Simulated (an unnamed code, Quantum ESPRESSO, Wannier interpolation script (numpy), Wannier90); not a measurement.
# 2H CoCl2 monolayer: anomalous Hall and Nernst conductivities from Wannier functions, part 2 of 3

Wanted: a Wannier model of 2H CoCl2 monolayer with spin–orbit coupling, checked against the run, and its Hall response.

Quantum ESPRESSO and Wannier90; PBE, plane waves, spinors with spin–orbit coupling; Wannier interpolation.

So far. Step 4 (SCF on spinors): The run ends ferromagnetic, in the typed pattern.

## Step 8: Wannier90

Level of this step: PBE plane-wave DFT on spinors with spin-orbit coupling, PseudoDojo norm-conserving fully relativistic potentials; Wannier functions (Wannier90).

The subspace is chosen for smoothness across the zone with the frozen states kept; with no localisation steps the functions are the projections of the trial orbitals on that subspace.

w.win

```
num_wann = 28
num_bands = 94
exclude_bands = 1-8
dis_win_max = 20.1
dis_froz_max = 1.82
dis_num_iter = 100
dis_conv_tol = 1e-7
dis_mix_ratio = 0.8
num_iter = 0
conv_tol = 1e-6
conv_window = 4
num_print_cycles = 50
guiding_centres = true
spinors = true
spn_formatted = true
write_u_matrices = true
begin projections
f=0.000000,-0.000000,0.500000:s;d
f=0.333333,0.666667,0.593697:s;p
f=0.333333,0.666667,0.406303:s;p
end projections
begin unit_cell_cart
ang
 3.37693262 0.00000000 0.00000000
 -1.68846631 2.92450943 0.00000000
 0.00000000 0.00000000 15.95000000
end unit_cell_cart
begin atoms_frac
Co 0.00000000 -0.00000000 0.50000000
Cl 0.33333333 0.66666667 0.59369651
Cl 0.33333333 0.66666667 0.40630349
end atoms_frac
mp_grid = 5 5 1
begin kpoints
 0.0000000000 0.0000000000 0.0000000000
 0.0000000000 0.2000000000 0.0000000000
 0.0000000000 0.4000000000 0.0000000000
 ... (the rest of the uniform mesh)
end kpoints
```

Launch:

```sh
OMP_NUM_THREADS=1 mpirun -n 4 wannier90.x w > wannier90.out
```

What it wrote:

```text
[excerpt: banners, tables of k-points and intermediate centres left out]
                                    SYSTEM
                                    ------
                              Lattice Vectors (Ang)
                    a_1     3.376933   0.000000   0.000000
                    a_2    -1.688466   2.924509   0.000000
                    a_3     0.000000   0.000000  15.950000
                   Unit Cell Volume:     157.52015  (Ang^3)
                        Reciprocal-Space Vectors (Ang^-1)
                    b_1     1.860619   1.074229  -0.000000
                    b_2     0.000000   2.148458   0.000000
                    b_3     0.000000  -0.000000   0.393930
 *----------------------------------------------------------------------------*
 |   Site       Fractional Coordinate          Cartesian Coordinate (Ang)     |
 +----------------------------------------------------------------------------+
 | co   1   0.00000   0.00000   0.50000   |    0.00000   0.00000   7.97500    |
 | cl   1   0.33333   0.66667   0.59370   |   -0.00000   1.94967   9.46946    |
 | cl   2   0.33333   0.66667   0.40630   |   -0.00000   1.94967   6.48054    |
 *----------------------------------------------------------------------------*
                                ------------
                                K-POINT GRID
                                ------------
             Grid size =  5 x  5 x  1      Total points =   25
 *---------------------------------- MAIN ------------------------------------*
 |  Number of Wannier Functions               :                28             |
 |  Number of Objective Wannier Functions     :                28             |
[... cut ...]
 | Iter  Delta Spread     RMS Gradient      Spread (Ang^2)  |<-- CONV
 +--------------------------------------------------------------------+<-- CONV
 Initial State
      0     0.280E+02     0.0000000000       27.9759676437  <-- CONV
 Final State
  WF centre and spread    1  ( -0.000032,  0.000018,  7.975000 )     1.82035321
  WF centre and spread    2  ( -0.000045,  0.000026,  7.975000 )     1.93651470
  WF centre and spread    3  (  0.000000, -0.000000,  7.975000 )     0.52706851
  WF centre and spread    4  (  0.000000, -0.000000,  7.975000 )     0.59649225
  WF centre and spread    5  ( -0.000000, -0.002874,  7.975000 )     0.48097409
  WF centre and spread    6  ( -0.000000, -0.002931,  7.975000 )     0.57113297
  WF centre and spread    7  ( -0.000000,  0.002890,  7.975000 )     0.48097445
  WF centre and spread    8  ( -0.000000,  0.002951,  7.975000 )     0.57113301
  WF centre and spread    9  (  0.000000, -0.013415,  7.975000 )     0.52095123
  WF centre and spread   10  (  0.000000, -0.027306,  7.975000 )     0.63007157
  WF centre and spread   11  ( -0.000000,  0.013425,  7.975000 )     0.52095138
  WF centre and spread   12  ( -0.000000,  0.027326,  7.975000 )     0.63007202
  WF centre and spread   13  ( -0.000015,  1.949682,  9.457184 )     0.83739694
  WF centre and spread   14  ( -0.000016,  1.949682,  9.457318 )     0.84088189
  WF centre and spread   15  ( -0.000001,  1.949674,  9.433597 )     1.26482144
  WF centre and spread   16  ( -0.000002,  1.949674,  9.438144 )     1.28878758
  WF centre and spread   17  (  0.000015,  1.959061,  9.407083 )     1.26941117
  WF centre and spread   18  (  0.000014,  1.961194,  9.411170 )     1.28696714
  WF centre and spread   19  ( -0.000000,  1.940072,  9.407085 )     1.26940935
  WF centre and spread   20  ( -0.000001,  1.937880,  9.411173 )     1.28696355
  WF centre and spread   21  ( -0.000015,  1.949682,  6.492816 )     0.83739694
  WF centre and spread   22  ( -0.000016,  1.949682,  6.492682 )     0.84088189
  WF centre and spread   23  ( -0.000001,  1.949674,  6.516403 )     1.26482144
  WF centre and spread   24  ( -0.000002,  1.949674,  6.511856 )     1.28878758
  WF centre and spread   25  (  0.000015,  1.959061,  6.542917 )     1.26941118
  WF centre and spread   26  (  0.000014,  1.961194,  6.538830 )     1.28696714
  WF centre and spread   27  ( -0.000000,  1.940072,  6.542915 )     1.26940935
  WF centre and spread   28  ( -0.000001,  1.937880,  6.538827 )     1.28696355
  Sum of centres and spreads ( -0.000090, 31.193946,223.300000 )    27.97596752
         Spreads (Ang^2)       Omega I      =    20.581870234
        ================       Omega D      =     0.012824323
                               Omega OD     =     7.381273087
    Final Spread (Ang^2)       Omega Total  =    27.975967644
 Writing checkpoint file w.chk... done
 *---------------------------------------------------------------------------*
 |                               PLOTTING                                    |
 *---------------------------------------------------------------------------*
 All done: wannier90 exiting
```

Numbers from this step:

| Quantity | Value |
| --- | --- |
| gauge-invariant spread | 20.58 Å² |
| diagonal spread | 0.01282 Å² |
| off-diagonal spread | 7.381 Å² |
| total spread | 27.98 Å² |

## Step 9: Check of the interpolation

Before any sum the model is held against the path.

w.win

```
(the same file with)
geninterp = true
```

Launch:

```sh
OMP_NUM_THREADS=1 postw90.x w > geninterp.out
```

What it wrote:

```text
[excerpt: banners, tables of k-points and intermediate centres left out]
                                    SYSTEM
                                    ------
                              Lattice Vectors (Ang)
                    a_1     3.376933   0.000000   0.000000
                    a_2    -1.688466   2.924509   0.000000
                    a_3     0.000000   0.000000  15.950000
                   Unit Cell Volume:     157.52015  (Ang^3)
                        Reciprocal-Space Vectors (Ang^-1)
                    b_1     1.860619   1.074229  -0.000000
                    b_2     0.000000   2.148458   0.000000
                    b_3     0.000000  -0.000000   0.393930
 *----------------------------------------------------------------------------*
 |   Site       Fractional Coordinate          Cartesian Coordinate (Ang)     |
 +----------------------------------------------------------------------------+
 | co   1   0.00000   0.00000   0.50000   |    0.00000   0.00000   7.97500    |
 | cl   1   0.33333   0.66667   0.59370   |   -0.00000   1.94967   9.46946    |
 | cl   2   0.33333   0.66667   0.40630   |   -0.00000   1.94967   6.48054    |
 *----------------------------------------------------------------------------*
 *-------------------------------- POSTW90 -----------------------------------*
 |  Number of Wannier Functions               :                28             |
 |  Number of electrons per state             :                 1             |
 |  Scissor shift applied to conduction bands :             0.000             |
 |  Number of valence bands                   :       not defined             |
 |  Fermi energy (eV)                         :             0.000             |
 |  Output verbosity (1=low, 5=high)          :                 1             |
[... cut ...]
 *----------------------------------------------------------------------------*
 *----------------------------------------------------------------------------*
 *------------------------Generic Band Interpolation--------------------------*
 |  Compute Properties at given k-points      :                 T             |
 |  Calculate band gradients                  :                 F             |
 |  Write data into a single file             :                 T             |
 *----------------------------------------------------------------------------*
 *---------------------------------- K-MESH ----------------------------------*
 +----------------------------------------------------------------------------+
 |                    Distance to Nearest-Neighbour Shells                    |
 |                    ------------------------------------                    |
 |          Shell             Distance (Ang^-1)          Multiplicity         |
 |          -----             -----------------          ------------         |
 +----------------------------------------------------------------------------+
 | The b-vectors are chosen automatically                                     |
 | The following shells are used:                       1,  2                 |
 +----------------------------------------------------------------------------+
 |                        Shell   # Nearest-Neighbours                        |
 |                        -----   --------------------                        |
 |                          1               2                                 |
 |                          2               6                                 |
 +----------------------------------------------------------------------------+
 | Completeness relation is fully satisfied [Eq. (B1), PRB 56, 12847 (1997)]  |
 +----------------------------------------------------------------------------+
 |                  b_k Vectors (Ang^-1) and Weights (Ang^2)                  |
 |                  ----------------------------------------                  |
 |            No.         b_k(x)      b_k(y)      b_k(z)        w_b           |
 |            ---        --------------------------------     --------        |
 +----------------------------------------------------------------------------+
 |                           b_k Directions (Ang^-1)                          |
 |                           -----------------------                          |
 |            No.           x           y           z                         |
 |            ---        --------------------------------                     |
 +----------------------------------------------------------------------------+
 Reading restart information from file w.chk :
 written on   at 23:14:08 ... done
 *---------------------------------------------------------------------------*
 |                      Generic Band Interpolation routines                  |
 *---------------------------------------------------------------------------*
 |                                All done.                                  |
 *---------------------------------------------------------------------------*
 *===========================================================================*
 *===========================================================================*
 All done: postw90 exiting
```

Wannier model against the run's bands. The electronic bands at the labelled points (eV, zero at the Fermi level; # counts the bands kept):

| point | #16 | #17 | #18 | #19 | #20 | #21 | #22 | #23 |
| --- | --- | --- | --- | --- | --- | --- | --- | --- |
| Γ | -1.21 | -1.21 | -0.83 | 0.26 | 0.33 | 0.56 | 0.65 | 4.66 |
| M | -1.24 | -1.16 | -1.03 | -0.19 | -0.06 | 1.07 | 1.16 | 6.04 |
| K | -1.65 | -1.16 | -0.74 | -0.64 | 0.36 | 1.06 | 1.07 | 6.29 |
| Γ | -1.21 | -1.21 | -0.83 | 0.26 | 0.33 | 0.56 | 0.65 | 4.66 |

The same for DFT:

| point | #16 | #17 | #18 | #19 | #20 | #21 | #22 | #23 |
| --- | --- | --- | --- | --- | --- | --- | --- | --- |
| Γ | -1.21 | -1.21 | -0.83 | 0.26 | 0.33 | 0.56 | 0.65 | 3.25 |
| M | -1.24 | -1.15 | -1.04 | -0.19 | -0.06 | 1.07 | 1.17 | 4.11 |
| K | -1.64 | -1.17 | -0.73 | -0.64 | 0.37 | 1.06 | 1.07 | 5.10 |
| Γ | -1.21 | -1.21 | -0.83 | 0.26 | 0.33 | 0.56 | 0.65 | 3.25 |

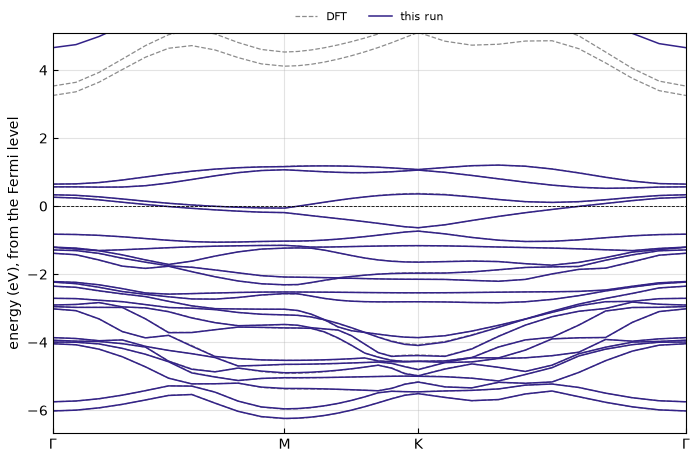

Electronic bands along the path; dashed: DFT.

Numbers from this step:

| Property | Result |
| --- | --- |
| miss along the path near the Fermi energy, r.m.s. | 0.0033 eV |
| miss along the path near the Fermi energy, largest | 0.0162 eV |

## Step 10: Hall conductivity by postw90

postw90 sums the same curvature point by point at zero temperature, here on a coarse mesh as a check of size and sign.

w.win

```
(the same file with)
berry = true
berry_task = ahc
berry_kmesh = 55 55 1
berry_curv_adpt_kmesh = 3
berry_curv_adpt_kmesh_thresh = 200
fermi_energy_min = -2.1803
fermi_energy_max = -0.1803
fermi_energy_step = 0.1
```

Launch:

```sh
OMP_NUM_THREADS=1 mpirun -n 4 postw90.x w > ahc.out
```

What it wrote:

```text
[excerpt: banners, tables of k-points and intermediate centres left out]
                                    SYSTEM
                                    ------
                              Lattice Vectors (Ang)
                    a_1     3.376933   0.000000   0.000000
                    a_2    -1.688466   2.924509   0.000000
                    a_3     0.000000   0.000000  15.950000
                   Unit Cell Volume:     157.52015  (Ang^3)
                        Reciprocal-Space Vectors (Ang^-1)
                    b_1     1.860619   1.074229  -0.000000
                    b_2     0.000000   2.148458   0.000000
                    b_3     0.000000  -0.000000   0.393930
 *----------------------------------------------------------------------------*
 |   Site       Fractional Coordinate          Cartesian Coordinate (Ang)     |
 +----------------------------------------------------------------------------+
 | co   1   0.00000   0.00000   0.50000   |    0.00000   0.00000   7.97500    |
 | cl   1   0.33333   0.66667   0.59370   |   -0.00000   1.94967   9.46946    |
 | cl   2   0.33333   0.66667   0.40630   |   -0.00000   1.94967   6.48054    |
 *----------------------------------------------------------------------------*
 *-------------------------------- POSTW90 -----------------------------------*
 |  Number of Wannier Functions               :                28             |
 |  Number of electrons per state             :                 1             |
 |  Scissor shift applied to conduction bands :             0.000             |
 |  Number of valence bands                   :       not defined             |
 |  Fermi energy     :      21 steps from   -2.180 to   -0.180 eV             |
 |  Output verbosity (1=low, 5=high)          :                 1             |
[... cut ...]
 ==========     0.0000     0.0000   228.7324
 Fermi energy (ev):   -1.1803
  Points triggering refinement:    0( 0.00%)
 AHC (S/cm)       x          y          z
 ==========     0.0000    -0.0000   146.9915
 Fermi energy (ev):   -1.0803
  Points triggering refinement:    0( 0.00%)
 AHC (S/cm)       x          y          z
 ==========    -0.0000     0.0000    33.8106
 Fermi energy (ev):   -0.9803
  Points triggering refinement:    0( 0.00%)
 AHC (S/cm)       x          y          z
 ==========    -0.0000    -0.0000     0.0996
 Fermi energy (ev):   -0.8803
  Points triggering refinement:    0( 0.00%)
 AHC (S/cm)       x          y          z
 ==========    -0.0000    -0.0000    -4.0847
 Fermi energy (ev):   -0.7803
  Points triggering refinement:    0( 0.00%)
 AHC (S/cm)       x          y          z
 ==========     0.0000    -0.0000    -0.0000
 Fermi energy (ev):   -0.6803
  Points triggering refinement:    0( 0.00%)
 AHC (S/cm)       x          y          z
 ==========     0.0000    -0.0000    -0.0000
 Fermi energy (ev):   -0.5803
  Points triggering refinement:    0( 0.00%)
 AHC (S/cm)       x          y          z
 ==========    -0.0000     0.0000   213.9743
 Fermi energy (ev):   -0.4803
  Points triggering refinement:    0( 0.00%)
 AHC (S/cm)       x          y          z
 ==========    -0.0000     0.0000   108.5179
 Fermi energy (ev):   -0.3803
  Points triggering refinement:    0( 0.00%)
 AHC (S/cm)       x          y          z
 ==========    -0.0000    -0.0000    57.7917
 Fermi energy (ev):   -0.2803
  Points triggering refinement:    0( 0.00%)
 AHC (S/cm)       x          y          z
 ==========    -0.0000    -0.0000    60.2629
 Fermi energy (ev):   -0.1803
  Points triggering refinement:    0( 0.00%)
 AHC (S/cm)       x          y          z
 ==========     0.0000    -0.0000    73.9783
 *===========================================================================*
 *===========================================================================*
 All done: postw90 exiting
```

T = 0 K, mesh [55, 55, 1]. The anomalous Hall conductivity, xy by shift of the Fermi energy, zero at the Fermi energy typed for the model:

| shift of the Fermi energy (eV) | anomalous Hall conductivity, xy (e²/h) |
| --- | --- |
| -1.000 | -0.126 |
| -0.900 | -0.179 |
| -0.800 | -0.286 |
| -0.700 | -0.633 |
| -0.600 | -0.724 |
| -0.500 | -0.194 |
| -0.400 | -0.098 |
| -0.300 | -0.028 |
| -0.200 | 0.048 |
| -0.100 | 0.942 |
| 0.000 | 0.605 |
| 0.100 | 0.139 |
| 0.200 | 0 |
| 0.300 | -0.017 |
| 0.400 | 0 |
| 0.500 | 0 |
| 0.600 | 0.881 |
| 0.700 | 0.447 |
| 0.800 | 0.238 |
| 0.900 | 0.248 |
| 1.000 | 0.305 |

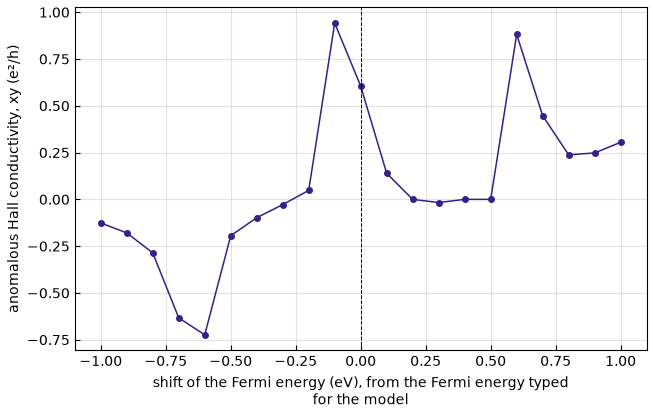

Anomalous Hall conductivity, xy, plotted against shift of the Fermi energy.

The scan is centred on the Fermi energy typed for the model. At zero temperature and on this coarse mesh it is a rough check: at zero shift it gives 0.605 against 0.491 from the script's dense sum.

(Part 2 of 3 ends here.)

[Logs and program files are shortened in this print: banners, set-up blocks, solver, clock and traceback lines can be left out without a mark of their own.]

[Logs are printed without paths, hosts, clocks, repeated set-up lines and the standing remarks that a program may print on its own settings, such as how far it seeks lower states.]

[Hosts, paths, dates, database ids (printed as entryN), source tags and the programs' standing remarks are cut or masked in the printed files.]

[Where a cell is said to come from a database of computed structures, the database is the Materials Project.]

[Lattice constants of own cells that a recipe calls measured were typed without a cited source.]

[This study's Quantum ESPRESSO runs used version 7.5.]
